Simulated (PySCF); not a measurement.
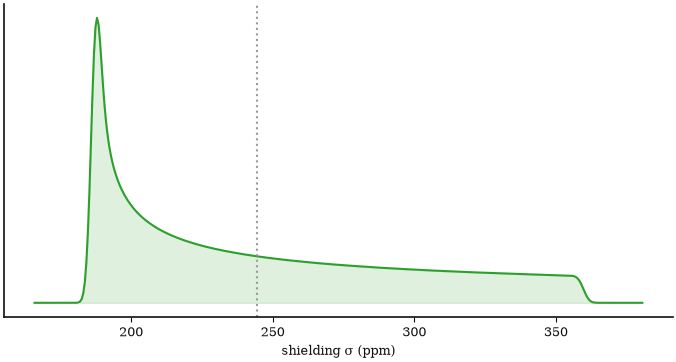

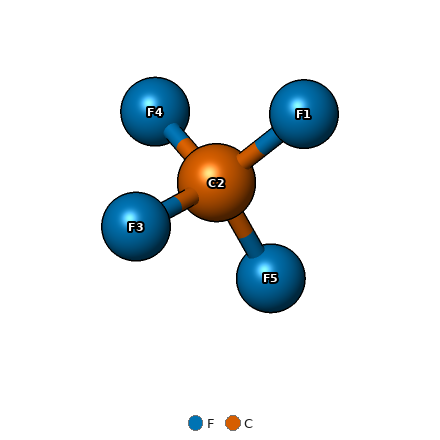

Static powder pattern (¹⁹F) from GIAO shielding tensors of CF₄, SMILES FC(F)(F)F, WP04/pcSseg-1 (IEF-PCM chloroform), PySCF 2.14.0, at a PBE0-D3(BJ)/def2-SVP geometry (no frequency check); absolute shielding, one fixed geometry of the isolated molecule without any motion, no dipolar terms. The dotted line is the isotropic value; skew is 3(σiso − σ22)/span.

The pattern belongs to F5. Give the principal values, span and skew.

Answer. F5: σ11, σ22, σ33 = 187, 187, 360 ppm, isotropic 244, span 173 ppm, skew 1.00.

Cost: the WP04/pcSseg-1 NMR shielding run behind this (5 atoms in its input) took 7.9 s (wall time) on one thread (processor not recorded).
